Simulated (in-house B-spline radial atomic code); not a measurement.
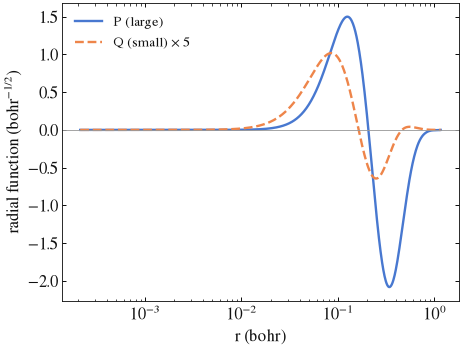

Pu⁹³⁺ (Z = 94, 1 electron); electrons: 5f1 (open shells shared over both j by 2j + 1). The calculation used an in-house B-spline radial code at this level: Dirac-Hartree-Fock, average of configuration, Fermi nucleus, basis-set limit.

```
Z = 94
electrons = 1.0
configuration = 5f1
hamiltonian = dirac
method = hf
spin_polarised = False
nucleus = fermi
rms_radius = 5.8948
mass_number = 244
atomic_mass = 244.064204401
speed_of_light = 137.035999084
```

The plot shows the large and small radial components of one occupied spinor.

Which spinor (n, l, j) is it?

Answer. It is 5f5/2. The spinor has κ = 3: the large component has l = 3 and 1 radial node (r = 0.207 bohr), the small one has l = 2. The small component carries 0.48 % of the norm; ⟨r⟩ = 0.327 bohr and the eigenvalue is −4894 eV. The nodes of P give n − l − 1 and its extent picks the shell; Q has as many nodes as P for κ < 0 and one more for κ > 0.

The run behind this needed 0.1 s on one thread (processor not recorded).
